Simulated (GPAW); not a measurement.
# Electron transmission: one B atom in a Li chain

The transmission of one B atom in a Li chain, at zero bias (PBE in GPAW, DZP basis). The grey steps count the channels that the perfect lead has open at each energy, the most that could pass. The atoms stand where they were built, without relaxation. Both spins are treated alike.

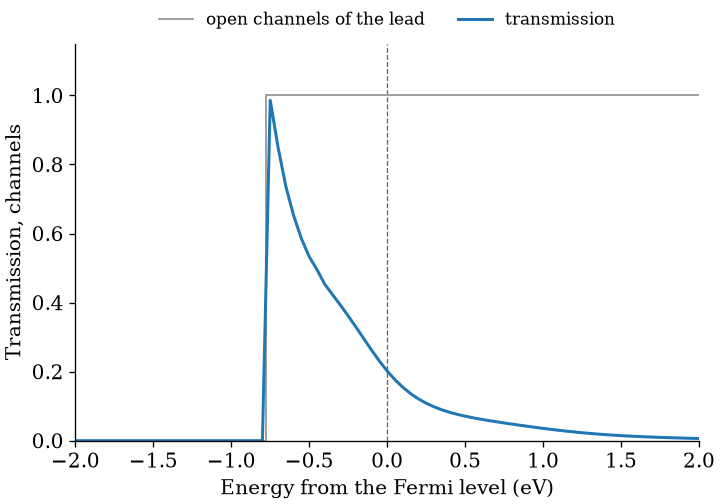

At the Fermi level the lead offers one channel for each spin, of which 0.202 gets through. That makes a conductance of 0.202 G₀ (G₀ = 2e²/h). The leads are straight, evenly spaced chains, which a free chain of such atoms needn't be.

Unless a measurement is named, the values are calculated.

Cost of the run (GPAW, transmission, PBE, LCAO, Li10B, 11 atoms, k-mesh 1×1×3, basis dzp, transverse mesh 1×1): 24 s of wall time on 1 thread of Arm Neoverse V2, shared host.
